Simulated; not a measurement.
# TiBr₃: single-point calculation

The run: single-point calculation of TiBr₃ (Pm-3m, 8 atoms in the cell). Method and program: DFT PBE, scalar-relativistic, plane waves, PAW, spin-polarised.

The structure was built on a prototype by a generator; it need not be a known phase. It belongs to a series of runs on one base structure; here: antiferromagnetic, doubled cell, propagation vector (0, 0, 1/2). Figures and captions count atoms from 1; the log counts them from 0 in places.

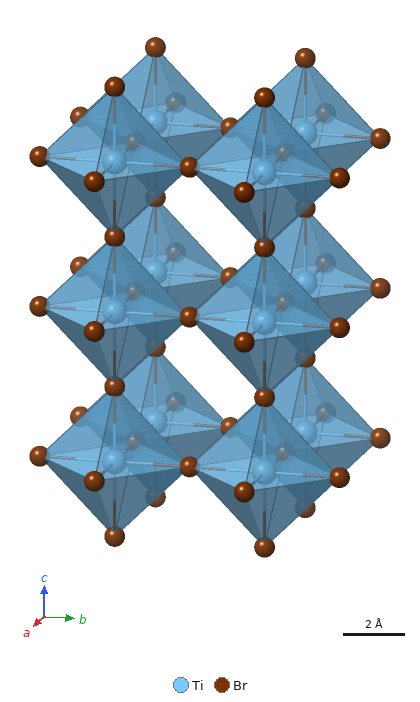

*The input geometry (polyhedral view of the cell of the calculation, seen slightly off an axis; polyhedra are completed across the faces of the cell). An atom can appear more than once, as a periodic image.*

**Results in brief**

```json
{"quantity": "outcome", "value": "converged"}
{"quantity": "space group (tolerance 0.01 Å)", "value": "Pm-3m (221)"}
{"quantity": "electrons treated", "value": "66"}
{"quantity": "free energy", "value": "−21706.6335 eV"}
{"quantity": "Fermi energy", "value": "3.148 eV"}
{"quantity": "gap on the k-point mesh", "value": "none (metallic)"}
{"quantity": "net moment of the cell", "value": "0.00 μB"}
{"quantity": "integrated absolute moment", "value": "1.96 μB"}
{"quantity": "pressure", "value": "−0.20 GPa"}
{"quantity": "largest force (length of the vector)", "value": "under 0.001 eV/Å"}
{"quantity": "hardware", "value": "2 threads of Arm Neoverse V2, 24 GiB of memory available, shared host"}
{"quantity": "wall time", "value": "15 s (CPU time 29 s)"}
{"quantity": "peak memory", "value": "0.72 GiB"}
```

The electronic state found may not be the lowest one. The program warns: another magnetic order may lie lower; the exchange-correlation potential is rough where the density is thin.

**Input file**
```yaml
crystal:
  lattice:
    - [5.1441710904, 0.0, 0.0]
    - [0.0, 5.1441710904, 0.0]
    - [0.0, 0.0, 10.2883421808]
  atoms:
    - { symbol: Ti, position: [0.0, 0.0, 0.0], spin: 1.0 }
    - { symbol: Br, position: [0.5, 0.0, 0.0] }
    - { symbol: Br, position: [0.0, 0.0, 0.25] }
    - { symbol: Br, position: [0.0, 0.5, 0.0] }
    - { symbol: Ti, position: [0.0, 0.0, 0.5], spin: -1.0 }
    - { symbol: Br, position: [0.5, 0.0, 0.5] }
    - { symbol: Br, position: [0.0, 0.0, 0.75] }
    - { symbol: Br, position: [0.0, 0.5, 0.5] }
basis:
  ecutwfc: 420
  ecutrho_ratio: 4
kpoints:
  mp_grid: { grid: [6, 6, 3] }
hamiltonian:
  xc: pbe
scf:
  occupations: { method: gaussian, width: 0.05 }
output:
  forces: true
  stress: true
  eigenvalues: true
  populations: true
  write_density: true
  write_potential: true
  elf: true
  volumetric_format: npy
magnetization:
  spin_polarized: true
```

Launch command:
```bash
dft run input.yaml --threads 2 --pin off --max-ram 2662MiB --backend cpu --events-out ev --progress --plain --runs-dir out
```

**The program's output**
```
Engine: dft, aarch64-unknown-linux-gnu
Pseudopotentials: kind: paw
Pseudopotential: Ti, paw, valence charge 12, recommended cutoff 420 eV (normal), Ti.paw
Pseudopotential: Br, paw, valence charge 7, recommended cutoff 420 eV (normal), Br.paw
Functional definition: PBE
  parameter kappa = 0.804
  parameter beta = 0.06672455060314922
  exchange = pbe_x(kappa = kappa, mu = beta*pi^2/3)
  correlation = pbe_c(beta = beta)
Crystal: 8 atoms, lattice volume = 272.255 Å³
Basis set: ecut = 420 eV, 5267 PW (Γ), exchange–correlation on 72×72×144 points (8 copies of the dense FFT grid, shifted against one another)
Bands: 42, of which v1, the nominal top of the filled ones, is band 33 counted from 1 (32 counted from 0)
Symmetry: 16 space group operations
Space group: P4/mmm (ITA 123), of the structure as read, at distance tolerance 6.5e-5 Å
Magnetic group: BNS 123.348 (UNI 1008), of the structure as read, at distance tolerance 6.5e-5 Å
k-points: 20 of 108
Non-local potential: Ti, projectors of the file, l = 0: 3, l = 1: 2, l = 2: 3, l = 3: 1
Non-local potential: Br, projectors of the file, l = 0: 2, l = 1: 2, l = 2: 2
PAW form: soft (Blöchl's): semilocal exchange-correlation on the pseudo side does not see the compensation charge
PAW one-centre angular grid: Ti, 590 points (default); XC on 64 Gauss nodes
PAW one-centre angular grid: Br, 110 points (default); XC on 64 Gauss nodes
Initial density: superposition of atomic densities (chi_scale 0.1, normalization cell, long waves kept (reshape's long-wave potential 0.01 eV rms))
Starting moments: Σ|m| = 2 μB on 2 of 8 sites
Starting magnetic order: antiferromagnet; a translation exchanges its spin sublattices: spin-degenerate at every k-point
Initial wavefunctions: pseudopotential atomic-orbital guess
Functional: x = pbe(κ = 0.804, μ = 0.2195149727645171), c = pbe(β = 0.06672455060314922)
iter 1 solved again at ethr=1.78e-3 eV; its pass at ethr=3.10e-3 eV (dr2=1.18e0 eV) is discarded
SCF iter   1: F=—  HF=-21706.578330 eV  |F-HF|=—  |Δ(HF+E_count)|=         —  Δρ=9.65e-3 (↑9.65e-3 ↓9.65e-3)  dr2=1.20e0  dr2_m=5.96e-2  M=0.000 μB ∫|m|=1.687 μB  β_m=0.30  ethr=1.78e-3  ⟨swp⟩=1.0  Hψ=4839  notcnv=0
Mixer restart at iter 1: flushing history
preconditioner: auto → none  [metal: Δε(μ)=0.023 eV  Ē_g=7.093 eV  σ=0.050 eV  W_gap=0.25  n_scr=46 (ndim 8)  ℏωp=15.9 eV  f_vac=0.165  D(μ)=9.30/eV (n_scr^D=60)  sad-step TF]
SCF iter   2: F=—  HF=-21706.691840 eV  |F-HF|=—  |Δ(HF+E_count)|=   1.14e-1  Δρ=6.87e-3 (↑6.87e-3 ↓6.87e-3)  dr2=7.10e-1  dr2_m=2.79e-2  M=0.000 μB ∫|m|=1.742 μB  β_m=0.65  ethr=1.78e-3  ⟨swp⟩=2.0  Hψ=1025  notcnv=0
SCF iter   3: F=—  HF=-21706.610933 eV  |F-HF|=—  |Δ(HF+E_count)|=   8.09e-2  Δρ=1.59e-3 (↑1.59e-3 ↓1.59e-3)  dr2=3.03e-2  dr2_m=1.16e-3  M=0.000 μB ∫|m|=1.902 μB  β_m=0.69  ethr=1.08e-3  ⟨swp⟩=3.0  Hψ=1816  notcnv=0  defer=12
SCF iter   4: F=—  HF=-21706.633558 eV  |F-HF|=—  |Δ(HF+E_count)|=   2.26e-2  Δρ=7.44e-4 (↑7.44e-4 ↓7.44e-4)  dr2=3.01e-3  dr2_m=8.49e-4  M=0.000 μB ∫|m|=1.932 μB  β_m=0.69  ethr=4.60e-5  ⟨swp⟩=2.9  Hψ=1835  notcnv=0  defer=32
SCF iter   5: F=—  HF=-21706.633357 eV  |F-HF|=—  |Δ(HF+E_count)|=   2.01e-4  Δρ=2.74e-4 (↑2.74e-4 ↓2.74e-4)  dr2=8.51e-4  dr2_m=6.23e-5  M=0.000 μB ∫|m|=1.938 μB  β_m=0.69  ethr=4.56e-6  ⟨swp⟩=2.0  Hψ=1640  notcnv=0  defer=32
SCF iter   6: F=—  HF=-21706.633498 eV  |F-HF|=—  |Δ(HF+E_count)|=   1.40e-4  Δρ=1.31e-4 (↑1.31e-4 ↓1.31e-4)  dr2=1.00e-4  dr2_m=2.79e-5  M=0.000 μB ∫|m|=1.949 μB  β_m=0.67  ethr=1.29e-6  ⟨swp⟩=2.0  Hψ=1211  notcnv=0  defer=32
SCF iter   7: F=—  HF=-21706.633551 eV  |F-HF|=—  |Δ(HF+E_count)|=   5.26e-5  Δρ=6.52e-5 (↑6.52e-5 ↓6.52e-5)  dr2=2.09e-5  dr2_m=7.40e-6  M=0.000 μB ∫|m|=1.952 μB  β_m=0.57  ethr=1.51e-7  ⟨swp⟩=2.0  Hψ=1466  notcnv=0  defer=32
SCF iter   8: F=—  HF=-21706.633549 eV  |F-HF|=—  |Δ(HF+E_count)|=   1.17e-6  Δρ=3.02e-5 (↑3.02e-5 ↓3.02e-5)  dr2=4.97e-6  dr2_m=1.57e-6  M=0.000 μB ∫|m|=1.954 μB  β_m=0.79  ethr=3.17e-8  ⟨swp⟩=2.2  Hψ=1188  notcnv=0  defer=32
SCF iter   9: F=—  HF=-21706.633549 eV  |F-HF|=—  |Δ(HF+E_count)|=   3.68e-7  Δρ=5.92e-6 (↑5.92e-6 ↓5.92e-6)  dr2=1.98e-7  dr2_m=6.02e-8  M=0.000 μB ∫|m|=1.955 μB  β_m=0.81  ethr=7.53e-9  ⟨swp⟩=2.0  Hψ=1187  notcnv=0  defer=32
SCF iter  10: F=—  HF=-21706.633549 eV  |F-HF|=—  |Δ(HF+E_count)|=   6.59e-9  Δρ=3.96e-7 (↑3.96e-7 ↓3.96e-7)  dr2=8.83e-10  dr2_m=2.31e-10  M=0.000 μB ∫|m|=1.955 μB  β_m=0.75  ethr=3.00e-10  ⟨swp⟩=2.1  Hψ=1424  notcnv=0  defer=32
SCF iter  11: F=-21706.633549 eV  HF=-21706.633549 eV  |F-HF|=7.28e-11  |Δ(HF+E_count)|=  5.46e-11  Δρ=1.10e-7 (↑1.10e-7 ↓1.10e-7)  dr2=1.19e-10  dr2_m=1.31e-11  M=0.000 μB ∫|m|=1.955 μB  ethr=1.34e-12  ⟨swp⟩=10.8  Hψ=5151  notcnv=0
SCF 1 converged in 11 iterations: F = -21706.633549 eV  dr2 = 1.19e-10
  greatest PAW one-centre occupation: 0.999 electrons in one spin orbital (limit 2), on the Ti atom at site 4 (counted from 0), in its partial waves of l = 0
```

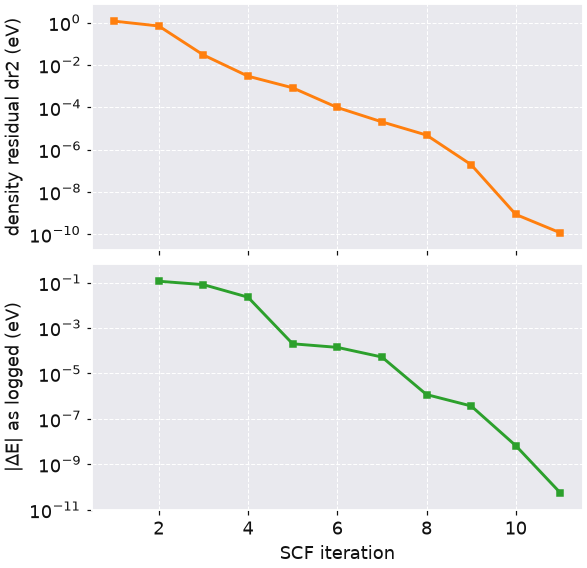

*Convergence of the self-consistent field: density residual dr2 and size of the energy change against the SCF iteration.*

The residual falls at every step.

```
WARN: an SCF from ferromagnetic starting moments (-1.00, 0.00, 0.00, 0.00, -1.00, 0.00, 0.00, 0.00 Bohr magnetons, atom by atom) was not made, by what the run has read of turns of its moments that order reads lower: the deck asks for what bars it, or types moments that do (magnetization.spin_polarized, in the input reference, names some of the keys), or the run goes by scf.lower_state_search: light, the default, which as a rule tries one only behind a close that has lost an order of both signs, or on which an open d or half-filled 4f shell of a PAW file has lost a moment that was set nearer to Hund's than to what is left; or, under a Hubbard U, one that names an f shell that the input leaves bare beside given moments, or a larger moment for a shell of low spin that is given one. standard, with a start from the atoms, tries one behind each close (in a relaxation, ahead of its steps or at their end). To set out from that order, type those moments (crystal.atoms[].spin; where shells were raised to Hund's moment, beside crystal.symmetry.detect: false) under scf.lower_state_search: light. The bands of the close that named these starting moments, or of the one ahead of a search that led to it (under cold or Methfessel-Paxton smearing those of the Gaussian ahead of it) read a cost of -67.06 meV for the turn to them, carried on from a small turn (-67.06 by the pairs of d shells alone)
WARN: The input density's exchange-correlation potential varies sharply where the density is thin. Do not read a vacuum level from v_tot or v_xc, or from such a field of the output density. On a cell that repeats whose density bears no net charge and no dipole along the vacuum's axis use v_es (v_loc + v_h of the components); under efield.dipole_correction with no amplitude use v_es + v_field, which holds any external_charges[].barrier, or the levels of the report's work_function block, which leave it out; under a non-zero efield.amplitude the vacuum is tilted and has no level; on a cell that repeats and bears such a dipole with no correction it is tilted too, and efield.dipole_correction with no amplitude gives each side of its ramp a level where efield: is served; in a cell that repeats whose density bears a net charge (total_charge, or a fill off its count) it is curved and has none; of a slab under crystal.periodic whose density bears no net charge use v_es, which has a level on each side, short of where the two are joined; of another it falls or rises all the way out and has none; of a slab beside external_charges read slab_vacuum_level instead, which it has where they leave it neutral. The grid or the basis barely resolves most such structure, and the values can differ between equally converged runs; as a rule a tighter scf.convergence.dr2_threshold does not remove it. Where the density itself ripples (under the LDA too) a higher basis.ecutwfc lessens it. The files hold the spikes' plane waves up to the density's cutoff. Files: v_tot and the like, and their columns of v_z.tsv (output.write_potential); v_xc and the like, and their columns of v_comp_z.tsv (output.write_potential_components); where files of the output density stand in their place, no point of their own thin density is over the threshold below, and this is of outcome.potential() and, of a run that writes arrays (npy), the arrays of these names. Measured: with its Gaussian average of σ = 0.25 Å subtracted twice, the exchange-correlation potential is over 0.1 eV at 458 of the grid points where the equally averaged density (valence and model cores) is under 1e-3 e/Å³, and 1.19 eV at the most among them, at an averaged density of 5.9e-4 e/Å³. See output.write_potential in the manual, Limitations
SCF converged after 11 iterations
Magnetization: 0.0000 μB (33.0000 up, 33.0000 down)
Absolute magnetization: 1.9552 μB (∫|ρ↑−ρ↓|, with the PAW one-centre terms)
Spin contamination: 0.6686 ħ² per cell (⟨S²⟩ above its minimum at these occupations)
Per-site moments (μB) at R_I (Å): [(0.7174720067960353, 1.060985287395), (-0.022908558350000687, 1.060985287395), (-2.139197071226159e-18, 1.060985287395), (-0.022908558350000777, 1.060985287395), (-0.7174720067960353, 1.060985287395), (0.022908558350000687, 1.060985287395), (5.3700694567296544e-17, 1.060985287395), (0.022908558350000777, 1.060985287395)]
Free energy (F): -21706.633549 eV
Harris-Foulkes:  -21706.633549 eV  (|F-HF|=7.28e-11)
Internal energy: -21706.621244 eV  (E = F + TS)
E sigma→0 (E₀):  -21706.627397 eV
Entropy (-TS):   -0.012305 eV (-1.538 meV/atom)
Fermi energy:    3.147924 eV
--- Per-component energies (eV) ---
  E_band       = -741.825782
  E_kinetic    = 1339.948210
  E_local      = -5162.944608  (includes V_loc(G=0)·N_el)
  E_nonlocal   = 439.329471
  E_hartree    = 1956.765800
  E_xc         = -1779.315181
  E_vxc        = -861.656233  (∫ρ·V_xc dr)
  E_paw        = -15574.483400  (= ΣΔE_a)
  E_vpaw       = -410.033790  (= ΣTr[D̂ρ^β])
  E_aug_tail   = 0.000246  (compensation charges beyond the density's cutoff)
  E_ewald      = -2925.921782
  E_smearing   = -0.012305  (= −TS)
  E_closure    = -0.000000  (closes the sum)
  Σ components = -21706.633549   (vs F -21706.633549, Δ=0.00e0)
--- Forces (eV/Å), atoms counted from 1 ---
  atom   1  Ti    -0.00000000     0.00000000     0.00000000
  atom   2  Br     0.00000000     0.00000000     0.00000000
  atom   3  Br     0.00000000     0.00000000    -0.00000000
  atom   4  Br     0.00000000    -0.00000000     0.00000000
  atom   5  Ti    -0.00000000     0.00000000     0.00000000
  atom   6  Br     0.00000000     0.00000000     0.00000000
  atom   7  Br     0.00000000     0.00000000     0.00000000
  atom   8  Br     0.00000000     0.00000000     0.00000000
  max |Σ_I F_I| component: 1.24e-29 eV/Å
--- Stress (GPa, compression-positive) ---
       -0.351608       0.000000       0.000000
        0.000000      -0.351608       0.000000
        0.000000       0.000000       0.097135
  P = ⅓ Tr σ = -0.2020 GPa (-2.020 kbar)
--- Band table (eV; the first three rows and the last of 40) ---
  k-point 0 ↑: bands = ["-55.3926", "-54.6313", "-31.6621", "-31.6621", "-31.5895", "-30.9163", "-30.9163", "-30.8051", "-12.5288", "-12.3189", "-11.8151", "-11.7996", "-11.7756", "-11.7176", "-1.9370", "-1.5097", "-1.5097", "-1.4577", "-1.2273", "-1.2273", "-0.0237", "0.0697", "0.0697", "0.6698", "0.8600", "0.8890", "0.8890", "1.0340", "1.0340", "1.1818", "1.1818", "1.1853", "2.4804", "2.7869", "2.7869", "3.2825", "3.3828", "3.6278", "3.7621", "4.1035", "4.1035", "4.5851"]
  k-point 1 ↑: bands = ["-55.3926", "-54.6313", "-31.6621", "-31.6621", "-31.5895", "-30.9163", "-30.9163", "-30.8051", "-12.4828", "-12.3793", "-11.7993", "-11.7832", "-11.7759", "-11.7359", "-1.8141", "-1.5726", "-1.4557", "-1.4557", "-1.3151", "-1.3151", "0.1844", "0.2814", "0.2814", "0.7144", "0.7179", "0.7179", "0.7527", "0.8120", "1.0318", "1.0318", "1.0716", "1.0716", "2.4805", "3.0265", "3.0265", "3.2825", "3.3828", "3.7621", "3.9626", "3.9626", "3.9773", "4.5070"]
  k-point 2 ↑: bands = ["-55.3926", "-54.6313", "-31.6626", "-31.6620", "-31.5895", "-30.9169", "-30.9163", "-30.8051", "-12.4766", "-12.2689", "-11.8171", "-11.8123", "-11.7931", "-11.7222", "-2.0961", "-1.6346", "-1.4524", "-1.3998", "-1.2777", "-1.1654", "-0.5483", "0.0761", "0.2750", "0.6514", "0.6604", "0.7363", "0.7477", "0.7732", "0.8627", "1.0675", "1.0998", "1.1277", "2.7903", "2.8196", "3.0645", "3.5344", "3.5721", "3.8074", "4.0444", "4.1050", "4.1720", "5.0185"]
  k-point 19 ↓: bands = ["-55.3926", "-54.6314", "-31.6641", "-31.6641", "-31.5893", "-30.9186", "-30.9186", "-30.8049", "-11.9157", "-11.9135", "-11.9135", "-11.8925", "-11.8925", "-11.8348", "-3.1160", "-2.7851", "-1.4306", "-1.3309", "-1.2323", "-1.2095", "-1.1294", "-0.9841", "-0.9422", "-0.9422", "-0.4864", "-0.4864", "1.0022", "1.0022", "1.5915", "1.5915", "1.7314", "1.7584", "3.6361", "3.6361", "3.7590", "4.4779", "4.4779", "4.5744", "4.5850", "5.8745", "6.4383", "6.7392"]
--- Löwdin populations: 8 sites ---
  site symbol       q [e]    m [muB]
     0     Ti     11.2616     0.9008
     1     Br      7.2007    -0.0395
     2     Br      7.2206    -0.0000
     3     Br      7.2007    -0.0395
     4     Ti     11.2616    -0.9008
     5     Br      7.2007     0.0395
     6     Br      7.2206    -0.0000
     7     Br      7.2007     0.0395
  spilling = 0.003527 (of n_electrons = 66.000000)
```

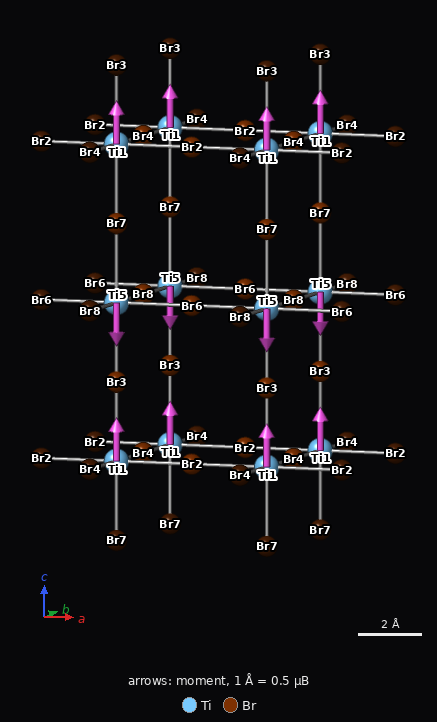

*Magnetic moments of the sites as pink arrows (ball-and-stick view of the cell of the calculation, seen slightly off an axis; neighbours outside the cell are drawn fainter; atoms are numbered from 1 in the order of the input); small moments hardly show. The run is collinear, so the axis drawn is arbitrary.*

Site moments: Ti1 (0.72 μB); Ti5 (−0.72 μB). They are counted near the atoms and needn't add up to the moment of the cell.

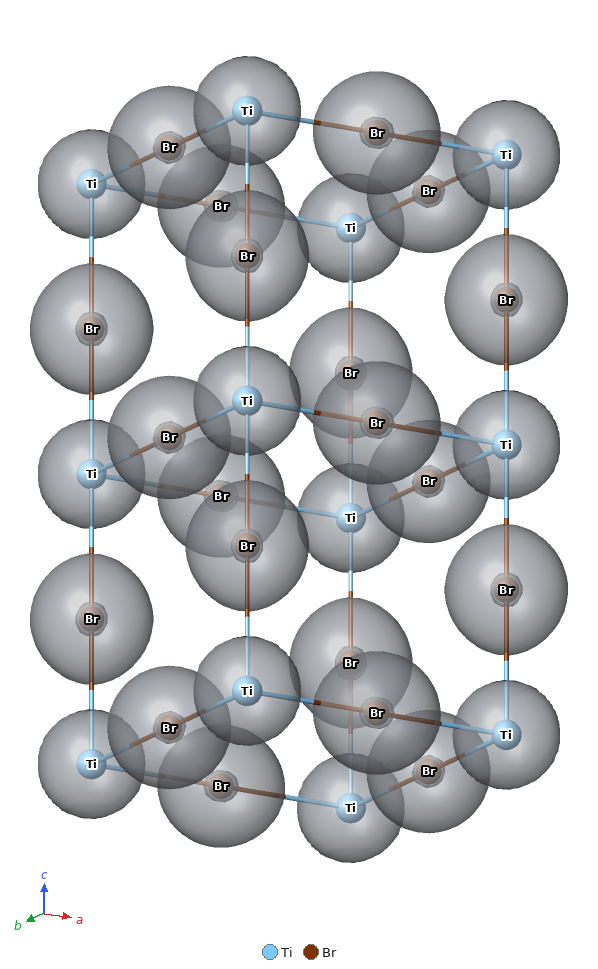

*Isosurface of the valence charge density (pseudo) at 0.5 e/Å³ (grey), seen at an oblique angle. Sticks mark near contacts. The outline is the cell set on symmetry axes of the magnetic structure.*

At this value the density breaks into separate islands; it holds about 65 % of the electrons treated as valence (semicore included). It is pinched off along the Ti–Br (2.57 Å) contacts. On the grid the lowest density along these lines, outside the cores, is 0.32 e/Å³ (Ti–Br, 2.57 Å). The fields are those of the smooth PAW valence density.

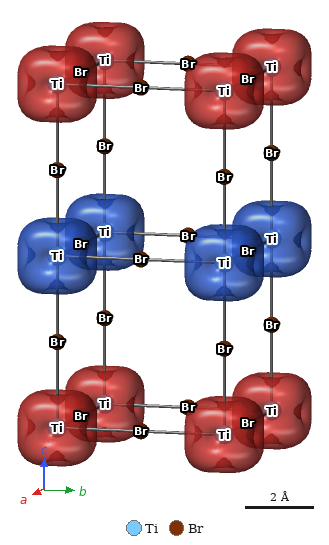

*Isosurfaces of the spin density (up minus down) at +0.02 (red) and −0.02 e/Å³ (blue), seen slightly off an axis. Sticks mark near contacts. The outline is the cell set on symmetry axes of the magnetic structure.*

The cell of the calculation (8 atoms) carries 0.0 μB net.
